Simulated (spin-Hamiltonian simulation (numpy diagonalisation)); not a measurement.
# A muon and two ¹H nuclei

Without an applied field, a muon's spin precesses in the fields of nearby nuclear moments. The curve is computed for a muon at rest with two ¹H nuclei on opposite sides at 1.45 and 2.24 Å, averaged over a powder.

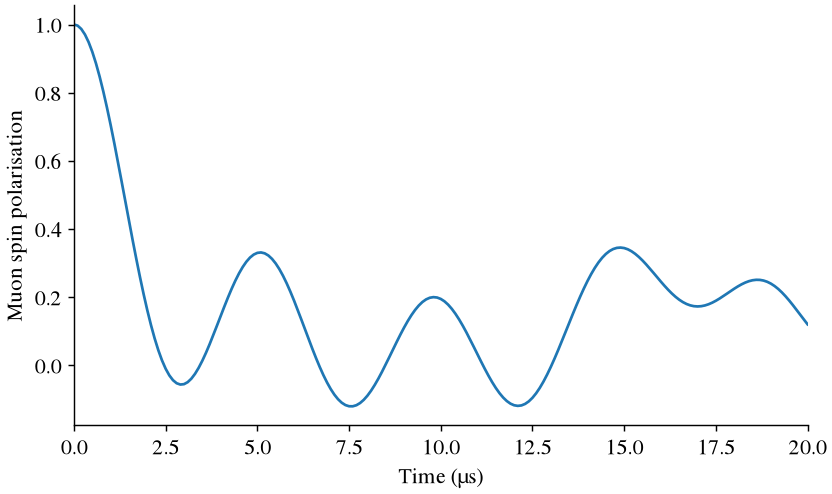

The polarisation first falls to −0.06 at 2.9 µs. The beat pattern contains several frequencies, the strongest near 0.21 and 0.05 MHz. They scale with the dipolar frequency (μ₀/4π) h γ_μ γ_n / r³, 0.125 MHz for the nearest ¹H nucleus, and so with 1/r³: with all distances 1 % longer the oscillation would be about 3 % slower.
